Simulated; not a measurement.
# HfN (Fm-3m): a volume series of phonon spectra, part 2 of 3

Wanted: mode Grüneisen parameters of HfN and a free-energy fit over volumes.

DFT PBEsol, scalar-relativistic, plane waves, PAW; PAW set soft_1.

So far. Step 2 (Probe on a coarse mesh): The start is under -1.6 GPa at this level and looks like a metal on this mesh. Step 4 (Relaxing to small residual forces and stress): The residual pressure is -7.0e-4 GPa, small enough for phonons.

The database entry behind the starting cell differs from later determinations by our own check (about 0.3 % short), so it need not match the best structure at ambient conditions.

**5. Lattice dynamics at this volume, V/V0 1**

The same q-mesh and k-mesh are kept at every volume, so that much of their error can cancel in the differences.

Input file input.yaml:

```yaml
crystal:
  lattice:
    - [0.0, 2.2508145434, 2.2508145434]
    - [2.2508145434, 0.0, 2.2508145434]
    - [2.2508145434, 2.2508145434, 0.0]
  atoms:
    - { symbol: Hf, position: [0.0, 0.0, 0.0] }
    - { symbol: "N", position: [0.5, 0.5, 0.5] }
kpoints:
  mp_grid: { grid: [16, 16, 16] }
hamiltonian:
  xc: pbesol
  pseudopotentials: { kind: paw, paw: { folder: soft_1 }, xc_functional: pbe }
scf:
  occupations: { method: methfessel_paxton, width: 0.2 }
  lower_state_search: "off"
output:
  eigenvalues: true
phonons:
  method: dfpt
  qmesh: [4, 4, 4]
  temperatures: { t_max: 1000, t_step: 50 }
  qpath:
    path:
      - [[0.0, 0.0, 0.0], [0.5, 0.0, 0.5], [0.625, 0.25, 0.625]]
      - [[0.375, 0.375, 0.75], [0.0, 0.0, 0.0], [0.5, 0.5, 0.5], [0.5, 0.25, 0.75], [0.5, 0.0, 0.5]]
    npoints: 10
```

Run with:

```sh
$ dft run input.yaml --threads 8 --pin off --max-ram 16384MiB --backend cpu --events-out ev --progress --plain --runs-dir out
```

Numbers of over 12 decimals in the logs are rounded to 6 here.

The log of the run:

```text
[...]
Crystal: 2 atoms, lattice volume = 22.806 Å³
Basis set: ecut = 420 eV, 459 PW (Γ), exchange–correlation on 48×48×48 points (8 copies of the dense FFT grid, shifted against one another)
Bands: 20, of which v1, the nominal top of the filled ones, is band 16 counted from 1 (15 counted from 0)
Symmetry: 48 space group operations
k-points: 145 of 4096
[...]
SCF iter   1: F=—  HF=-15981.050459 eV  |F-HF|=—  |Δ(HF+E_count)|=         —  Δρ=4.66e-2  dr2=2.54e-1  ethr=3.10e-3  ⟨swp⟩=4.8  Hψ=12361  notcnv=0
[...]
SCF iter  11: F=-15981.023147 eV  HF=-15981.023147 eV  |F-HF|=1.82e-12  |Δ(HF+E_count)|=  3.46e-11  S|Δr|=    0.00e0  Δρ=1.05e-7  dr2=3.21e-12  ethr=1.00e-12  ⟨swp⟩=8.7  Hψ=17275  notcnv=0
SCF 1 converged in 11 iterations: F = -15981.023147 eV  dr2 = 3.21e-12
[...]
phonons: the bands overlap, so this run is a metal and interpolates without the dipole-dipole term. If the crystal is really an insulator or semiconductor, its LO-TO splitting is missing
NSCF: frozen V_eff on 145 k-points
[...]
DFPT response loops at q = (0, 0, 0) (fractional): preconditioner auto → Kerker (q_TF=auto, 2.872 Å⁻¹) (partly filled bands, converged f_vac=0.000); β = 1.00, the filter's whole step (`scf.mixing.beta` (0.50) is not read by the response loops under this deck's `scf.mixing.preconditioner`; to damp them name `kerker` or `kerker_dos`, under which they read `scf.mixing.beta`, and type it under 1.00, their step now; both keys bind the ground state too); Broyden in place of MSR1
[...]
SCF converged after 11 iterations
[...]
Free energy (F): -15981.023147 eV
[...]
Internal energy: -15981.023137 eV  (E = F + TS)
E sigma→0 (E₀):  -15981.023145 eV
Entropy (-TS):   -0.000010 eV (-0.005 meV/atom)
Fermi energy:    22.253508 eV
[...]
--- Band table (eV; the first three rows and the last of 145) ---
  k-point 0: bands = [... 12 lower, 19.3456, 19.3456, 19.3456, 21.8490, 21.8490, 21.8490, 24.1253, 24.1969]
  k-point 1: bands = [... 12 lower, 18.9244, 19.0928, 19.0928, 21.9781, 21.9902, 21.9902, 24.4178, 24.5138]
  k-point 2: bands = [... 12 lower, 17.9912, 18.5125, 18.5125, 22.1954, 22.3563, 22.3563, 25.1606, 25.3314]
  k-point 144: bands = [... 12 lower, 16.0784, 16.7556, 16.7556, 23.3966, 23.3966, 27.8742, 27.8955, 28.4717]
--- Phonons (Γ-DFPT): 2 representative perturbations + reference (Σ response iterations 6) ---
  ASR residual: 5.900e-5 → 0.000e0 eV/Å²; symmetrization residual: 2.448e-6 eV/Å²
  ASR residual per site (eV/Å²): 3.10e-5 5.90e-5
  Γ frequencies (cm⁻¹): 0.00 0.00 0.00 502.20 502.20 502.20
--- Phonons (arbitrary-q DFPT): 8 irreducible q on the 4×4×4 mesh ---
  q = [0.0000, 0.0000, 0.0000] (star 1, of the zone-centre solve; hermiticity 4.06e-7, symmetrization 4.22e-12): -0.00 -0.00 -0.00 502.20 502.20 502.20
  q = [0.0000, 0.0000, 0.2500] (star 8, 2 solved perturbations on 2176 of 4096 k-point pairs; hermiticity 9.18e-8, symmetrization 2.27e-12): 98.14 98.14 152.32 508.66 531.01 531.01
[...]
q = [0.0000, 0.2500, 0.2500] (star 6, 4 solved perturbations in 3616 linear systems a pass and spin channel, the states on 1160 of 4096 k-point pairs; hermiticity 2.50e-7, symmetrization 8.45e-13): 107.10 107.10 139.59 490.26 490.26 539.98
[...]
sum rule: each row above includes the acoustic sum rule's correction from the zone centre's row sums; it moved no ω² by more than (1.07 cm⁻¹)²
  mesh force constants: q→R imaginary residual 3.47e-18; ASR residual 5.900e-5 → 0.000e0 eV/Å²; symmetrization residual 1.066e-14 eV/Å²
  interpolated dispersion: 62 rows × 6 modes
  density of states and harmonic sums: on the 24×24×24 q-mesh, interpolated from the force constants of a 4×4×4 supercell (no non-analytic term)
  largest difference from the sums on the solved wave vectors: F 1.13e-2 eV, S 1.53e-5 and C_V 4.02e-6 eV/K
  zero-point energy: 0.120306 eV/cell   skipped modes (ω ≤ 0): 3   left out of the sums: 3.62e-5 of the cell's modes: C_V's classical limit lies that fraction below 3 k_B per atom; for a crystal, a wire or a layer, F and S can be off by more, and a phonons.interpolated_qmesh denser along its periods is the remedy for the sampling
```

Wall time 4.6 min (8 threads of Arm Neoverse V1, shared host); peak memory 4.9 GiB.

This step gave:

```
Γ frequencies                            : 0, 0, 0, 502.2, 502.2, 502.2 cm⁻¹ (negative: imaginary)
lowest frequency on the path             : 0 cm⁻¹
zero-point energy                        : 0.1203 eV/cell
point group                              : m-3m
highest frequency                        : 545.4 cm⁻¹
Debye temperature from the second moment : 698 K
```

No LO-TO term. Phonon branches along the path, in cm⁻¹:

```csv
point,branch 1,branch 2,branch 3,branch 4,branch 5,branch 6
Γ,0,0,0,502,502,502
X,147,147,167,486,514,514
U,135,148,159,464,519,534
jump to K,135,148,159,464,519,534
Γ,0,0,0,502,502,502
L,120,120,146,513,532,532
W,119,158,158,484,484,520
X,147,147,167,486,514,514
```

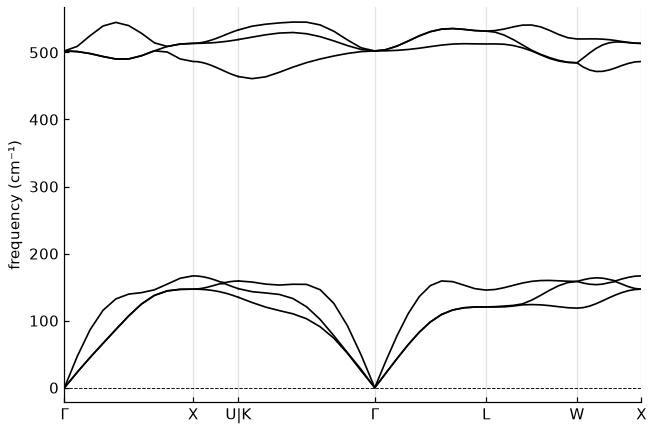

Phonon branches along the path.

The phonon density of states has structure finer than the step of the table below, so its rows give means over 50 cm⁻¹, whole bins alone (the curve runs from 2.5 to 548 cm⁻¹). Peaks (cm⁻¹: height): 122.5: 0.0731, 157.5: 0.0921, 512.5: 0.0564, 527.5: 0.0568, 537.5: 0.0576.

Tetrahedra on 24 24 24, mean over bins of 5 cm⁻¹. The phonon density of states by wavenumber; means over each step:

```csv
wavenumber (cm⁻¹),phonon density of states (1/cm⁻¹/cell)
50,0.00144
100,0.0198
150,0.0387
200,0
250,0
300,0
350,0
400,0
450,0.00234
500,0.0377
```

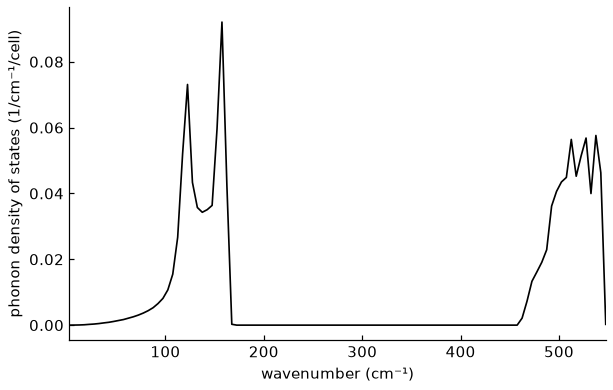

Phonon density of states against wavenumber.

Harmonic. Thermo, by row:

```csv
T (K),F_vib (meV/atom),S (J/mol-atom/K),C_V (J/mol-atom/K)
0,60.15,0,0
50,59.96,1.577,4.271
100,57.9,6.431,9.652
150,53.36,11.02,13.11
200,46.55,15.2,15.99
250,37.67,19.02,18.18
300,26.9,22.48,19.75
350,14.43,25.61,20.87
400,0.41,28.45,21.68
450,-15.01,31.04,22.29
500,-31.72,33.41,22.74
550,-49.61,35.6,23.09
600,-68.59,37.62,23.37
650,-88.58,39.5,23.59
700,-109.5,41.26,23.77
750,-131.3,42.9,23.91
800,-153.9,44.45,24.03
850,-177.4,45.91,24.13
900,-201.5,47.29,24.22
950,-226.4,48.6,24.29
1000,-251.9,49.85,24.35
```

The modes has structure finer than the step of the table below, so its rows give means over 50 cm⁻¹, whole bins alone (the curve runs from -10 to 572 cm⁻¹). Peaks (cm⁻¹: height): Hf 121.7: 0.0591, 158.3: 0.0687; N 524.2: 0.0509.

Phonopy on the run's constants, 21x21x21 mesh, Gaussian sigma 4.2 cm⁻¹. Modes against wavenumber; means over each step; values in 1/cm⁻¹/cell:

```csv
wavenumber (cm⁻¹),Hf,N
50,0.00139,8.7e-5
100,0.0193,3.3e-4
150,0.0382,6.2e-4
200,1.4e-5,1.6e-7
250,0,0
300,0,0
350,0,0
400,0,0
450,7.2e-5,0.00246
500,8.3e-4,0.0366
```

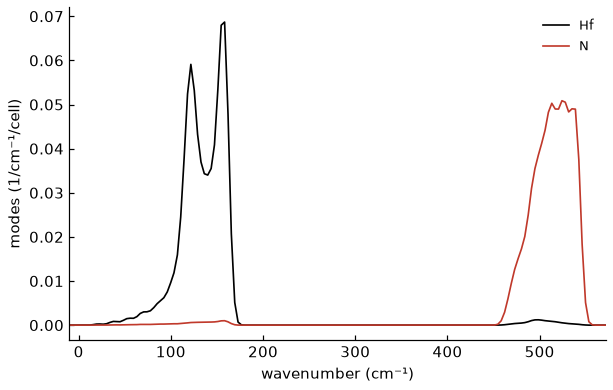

Modes against wavenumber.

No LO-TO term. The modes at Γ (shares of kinetic energy by element, %):

```csv
mode,frequency (cm⁻¹),symmetry,Hf %,N %
1,0.0,T1u,93,7
2,0.0,T1u,93,7
3,0.0,T1u,93,7
4,502.2,T1u,7,93
5,502.2,T1u,7,93
6,502.2,T1u,7,93
```

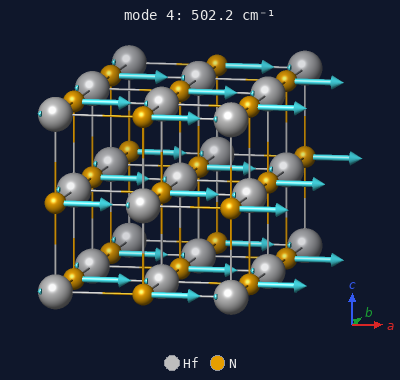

Displacement patterns of mode 4 at Γ; arrows are exaggerated. 1×2×1 conventional cells are drawn. Some periodic images of atoms are drawn too.

No mode is imaginary beyond numerical noise at the solved wavevectors.

**6. A cell at another volume, V/V0 1.015**

Symmetry fixes every atom, so a single point at the scaled cell gives the energy and pressure of this member.

input.yaml, the sections that differ from step 5:

```yaml
crystal:
  lattice:
    - [0.0, 2.26201281, 2.26201281]
    - [2.26201281, 0.0, 2.26201281]
    - [2.26201281, 2.26201281, 0.0]
  atoms:
    - { symbol: Hf, position: [0.0, 0.0, 0.0] }
    - { symbol: "N", position: [0.5, 0.5, 0.5] }
output:
  forces: true
  stress: true
  eigenvalues: true
# kpoints, hamiltonian, scf: as in step 5
# phonons: removed
```

The log of the run:

```text
[...]
Crystal: 2 atoms, lattice volume = 23.148 Å³
Basis set: ecut = 420 eV, 459 PW (Γ), exchange–correlation on 48×48×48 points (8 copies of the dense FFT grid, shifted against one another)
Bands: 20, of which v1, the nominal top of the filled ones, is band 16 counted from 1 (15 counted from 0)
Symmetry: 48 space group operations
[...]
k-points: 145 of 4096
[...]
SCF iter   1: F=—  HF=-15981.042678 eV  |F-HF|=—  |Δ(HF+E_count)|=         —  Δρ=4.61e-2  dr2=2.40e-1  ethr=3.10e-3  ⟨swp⟩=4.8  Hψ=12298  notcnv=0
[...]
SCF iter   9: F=-15981.018712 eV  HF=-15981.018712 eV  |F-HF|=5.35e-9  |Δ(HF+E_count)|=   2.42e-8  S|Δr|=    0.00e0  Δρ=3.48e-6  dr2=2.83e-9  ethr=3.23e-10  ⟨swp⟩=7.1  Hψ=14106  notcnv=0
SCF 1 converged in 9 iterations: F = -15981.018712 eV  dr2 = 2.83e-9
[...]
SCF converged after 9 iterations
[...]
Free energy (F): -15981.018712 eV
[...]
Internal energy: -15981.018770 eV  (E = F + TS)
E sigma→0 (E₀):  -15981.018727 eV
Entropy (-TS):   0.000057 eV (0.029 meV/atom)
Fermi energy:    21.915164 eV
[...]
--- Stress (GPa, compression-positive) ---
       -4.099902       0.000000      -0.000000
        0.000000      -4.099902      -0.000000
        0.000000       0.000000      -4.099902
  P = ⅓ Tr σ = -4.0999 GPa (-40.999 kbar)
--- Band table (eV; the first three rows and the last of 145) ---
  k-point 0: bands = [... 12 lower, 19.0194, 19.0194, 19.0194, 21.5217, 21.5217, 21.5217, 23.6458, 23.8255]
  k-point 1: bands = [... 12 lower, 18.6008, 18.7722, 18.7722, 21.6465, 21.6600, 21.6600, 23.9407, 24.1354]
  k-point 2: bands = [... 12 lower, 17.6747, 18.2039, 18.2039, 21.8549, 22.0195, 22.0195, 24.6866, 24.9362]
  k-point 144: bands = [... 12 lower, 15.7989, 16.4409, 16.4409, 23.0393, 23.0393, 27.4109, 27.4228, 27.9969]
```

Wall time 1.8 s (8 threads); peak memory 0.38 GiB; 6.8 s of CPU time.

This step gave:

```yaml
pressure: -4.100 GPa
volume_per_atom: 11.57 Å³/atom
```

The run ends at a pressure of -4.10 GPa.

**7. Lattice dynamics at this volume, V/V0 1.015**

The same q-mesh and k-mesh are kept at every volume, so that much of their error can cancel in the differences.

input.yaml, as its differences from that of step 6:

```diff
@@ -17,4 +17,11 @@
 output:
-  forces: true
-  stress: true
   eigenvalues: true
+phonons:
+  method: dfpt
+  qmesh: [4, 4, 4]
+  temperatures: { t_max: 1000, t_step: 50 }
+  qpath:
+    path:
+      - [[0.0, 0.0, 0.0], [0.5, 0.0, 0.5], [0.625, 0.25, 0.625]]
+      - [[0.375, 0.375, 0.75], [0.0, 0.0, 0.0], [0.5, 0.5, 0.5], [0.5, 0.25, 0.75], [0.5, 0.0, 0.5]]
+    npoints: 10
```

The log of the run:

```text
[...]
Crystal: 2 atoms, lattice volume = 23.148 Å³
Basis set: ecut = 420 eV, 459 PW (Γ), exchange–correlation on 48×48×48 points (8 copies of the dense FFT grid, shifted against one another)
Bands: 20, of which v1, the nominal top of the filled ones, is band 16 counted from 1 (15 counted from 0)
Symmetry: 48 space group operations
k-points: 145 of 4096
[...]
k-point 144: bands = [... 12 lower, 15.7989, 16.4409, 16.4409, 23.0393, 23.0393, 27.4110, 27.4229, 27.9970]
[...]
ASR residual: 1.677e-5 → 0.000e0 eV/Å²; symmetrization residual: 2.232e-6 eV/Å²
  ASR residual per site (eV/Å²): 1.62e-5 1.68e-5
  Γ frequencies (cm⁻¹): 0.00 0.00 0.00 487.87 487.87 487.87
--- Phonons (arbitrary-q DFPT): 8 irreducible q on the 4×4×4 mesh ---
[...]
interpolated dispersion: 62 rows × 6 modes
[...]
[key lines of the parts left out:]
SCF converged after 11 iterations
Free energy (F): -15981.018712 eV
Fermi energy:    21.915187 eV
```

Wall time 4.6 min (8 threads); peak memory 5 GiB; 34 min of CPU time.

No LO-TO term. The phonon branches at the labelled points (cm⁻¹):

```csv
point,branch 1,branch 2,branch 3,branch 4,branch 5,branch 6
Γ,0,0,0,488,488,488
X,144,144,163,472,500,500
U,131,145,155,450,505,520
jump to K,131,145,155,450,505,520
Γ,0,0,0,488,488,488
L,116,116,140,498,518,518
W,114,156,156,470,470,506
X,144,144,163,472,500,500
```

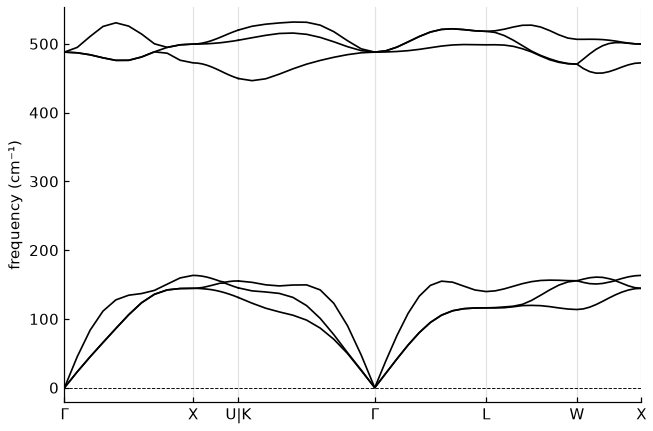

Phonon branches along the path.

No mode is imaginary beyond numerical noise at the solved wavevectors. The highest zone-centre mode (no LO–TO term) moved by -2.9 % for a volume change of +1.5 %.

**8. Single point at a scaled cell, V/V0 0.985**

Symmetry fixes every atom, so a single point at the scaled cell gives the energy and pressure of this member.

The cell differs from the one that the last finished run ended in (a 3.199 → 3.167 Å, b 3.199 → 3.167 Å, c 3.199 → 3.167 Å).

input.yaml, the sections that differ from step 7:

```yaml
crystal:
  lattice:
    - [0.0, 2.2395037266, 2.2395037266]
    - [2.2395037266, 0.0, 2.2395037266]
    - [2.2395037266, 2.2395037266, 0.0]
  atoms:
    - { symbol: Hf, position: [0.0, 0.0, 0.0] }
    - { symbol: "N", position: [0.5, 0.5, 0.5] }
output:
  forces: true
  stress: true
  eigenvalues: true
# kpoints, hamiltonian, scf: as in step 7
# phonons: removed
```

The log of the run:

```text
[...]
Crystal: 2 atoms, lattice volume = 22.464 Å³
Basis set: ecut = 420 eV, 459 PW (Γ), exchange–correlation on 48×48×48 points (8 copies of the dense FFT grid, shifted against one another)
Bands: 20, of which v1, the nominal top of the filled ones, is band 16 counted from 1 (15 counted from 0)
Symmetry: 48 space group operations
[...]
k-points: 145 of 4096
[...]
--- Band table (eV; the first three rows and the last of 145) ---
  k-point 0: bands = [... 12 lower, 19.6818, 19.6818, 19.6818, 22.1849, 22.1849, 22.1849, 24.5782, 24.5782]
  k-point 1: bands = [... 12 lower, 19.2575, 19.4230, 19.4230, 22.3184, 22.3289, 22.3289, 24.9022, 24.9022]
  k-point 2: bands = [... 12 lower, 18.3171, 18.8306, 18.8306, 22.5452, 22.7018, 22.7018, 25.6491, 25.7375]
  k-point 144: bands = [... 12 lower, 16.3662, 17.0808, 17.0808, 23.7636, 23.7636, 28.3379, 28.3942, 28.9599]
[key lines of the parts left out:]
SCF converged after 8 iterations
Free energy (F): -15981.018476 eV
Fermi energy:    22.600941 eV
P = ⅓ Tr σ = 4.4362 GPa (44.362 kbar)
```

Run time: 0.88 s. Hardware: 8 threads; peak memory 0.38 GiB; 4.7 s of CPU time.

The run ends at a pressure of 4.44 GPa.

**9. Lattice dynamics at this volume, V/V0 0.985**

The same q-mesh and k-mesh are kept at every volume, so that much of their error can cancel in the differences.

input.yaml, as its differences from that of step 8:

```diff
@@ -17,4 +17,11 @@
 output:
-  forces: true
-  stress: true
   eigenvalues: true
+phonons:
+  method: dfpt
+  qmesh: [4, 4, 4]
+  temperatures: { t_max: 1000, t_step: 50 }
+  qpath:
+    path:
+      - [[0.0, 0.0, 0.0], [0.5, 0.0, 0.5], [0.625, 0.25, 0.625]]
+      - [[0.375, 0.375, 0.75], [0.0, 0.0, 0.0], [0.5, 0.5, 0.5], [0.5, 0.25, 0.75], [0.5, 0.0, 0.5]]
+    npoints: 10
```

The log of the run:

```text
[...]
Crystal: 2 atoms, lattice volume = 22.464 Å³
Basis set: ecut = 420 eV, 459 PW (Γ), exchange–correlation on 48×48×48 points (8 copies of the dense FFT grid, shifted against one another)
Bands: 20, of which v1, the nominal top of the filled ones, is band 16 counted from 1 (15 counted from 0)
Symmetry: 48 space group operations
k-points: 145 of 4096
[...]
k-point 144: bands = [... 12 lower, 16.3662, 17.0808, 17.0808, 23.7636, 23.7636, 28.3380, 28.3943, 28.9600]
[...]
ASR residual: 2.200e-5 → 0.000e0 eV/Å²; symmetrization residual: 2.513e-6 eV/Å²
  ASR residual per site (eV/Å²): 1.14e-5 2.20e-5
  Γ frequencies (cm⁻¹): 0.00 0.00 0.00 516.78 516.78 516.78
--- Phonons (arbitrary-q DFPT): 8 irreducible q on the 4×4×4 mesh ---
[...]
interpolated dispersion: 62 rows × 6 modes
[...]
[key lines of the parts left out:]
SCF converged after 11 iterations
Free energy (F): -15981.018476 eV
Fermi energy:    22.600974 eV
```

It took 4.6 min on 8 threads; peak memory 4.9 GiB.

No mode is imaginary beyond numerical noise at the solved wavevectors. The highest zone-centre mode (no LO–TO term) moved by +2.9 % for a volume change of -1.5 %.

**10. Single point at a scaled cell, V/V0 1.03**

Symmetry fixes every atom, so a single point at the scaled cell gives the energy and pressure of this member.

The cell differs from the one that the last finished run ended in (a 3.167 → 3.215 Å, b 3.167 → 3.215 Å, c 3.167 → 3.215 Å).

input.yaml, the sections that differ from step 9:

```yaml
crystal:
  lattice:
    - [0.0, 2.2731012853, 2.2731012853]
    - [2.2731012853, 0.0, 2.2731012853]
    - [2.2731012853, 2.2731012853, 0.0]
  atoms:
    - { symbol: Hf, position: [0.0, 0.0, 0.0] }
    - { symbol: "N", position: [0.5, 0.5, 0.5] }
output:
  forces: true
  stress: true
  eigenvalues: true
# kpoints, hamiltonian, scf: as in step 9
# phonons: removed
```

The log of the run:

```text
[...]
Crystal: 2 atoms, lattice volume = 23.490 Å³
Basis set: ecut = 420 eV, 459 PW (Γ), exchange–correlation on 48×48×48 points (8 copies of the dense FFT grid, shifted against one another)
Bands: 20, of which v1, the nominal top of the filled ones, is band 16 counted from 1 (15 counted from 0)
Symmetry: 48 space group operations
[...]
k-points: 145 of 4096
[...]
--- Band table (eV; the first three rows and the last of 145) ---
  k-point 0: bands = [... 12 lower, 18.7027, 18.7027, 18.7027, 21.2025, 21.2025, 21.2025, 23.1798, 23.4634]
  k-point 1: bands = [... 12 lower, 18.2858, 18.4608, 18.4608, 21.3230, 21.3382, 21.3382, 23.4771, 23.7667]
  k-point 2: bands = [... 12 lower, 17.3673, 17.9043, 17.9043, 21.5230, 21.6912, 21.6912, 24.2263, 24.5514]
  k-point 144: bands = [... 12 lower, 15.5268, 16.1359, 16.1359, 22.6910, 22.6910, 26.9397, 26.9834, 27.5345]
[key lines of the parts left out:]
SCF converged after 8 iterations
Free energy (F): -15981.005870 eV
Fermi energy:    21.585433 eV
P = ⅓ Tr σ = -7.8859 GPa (-78.859 kbar)
```

The job ended after 0.9 s (8 threads; peak memory 0.38 GiB; 4.7 s of CPU time).

The run ends at a pressure of -7.89 GPa.

[end of part 2 of 3]

[Logs are printed without paths, hosts, clocks, repeated set-up lines and the standing remarks that a program may print on its own settings, such as how far it seeks lower states.]

[Hosts, paths, dates, database ids (printed as entryN), source tags and the programs' standing remarks are cut or masked in the printed files.]

[A step with changed settings may run another functional than the one named; its input shows which.]

[Of the runs on displaced cells, only some may be shown.]
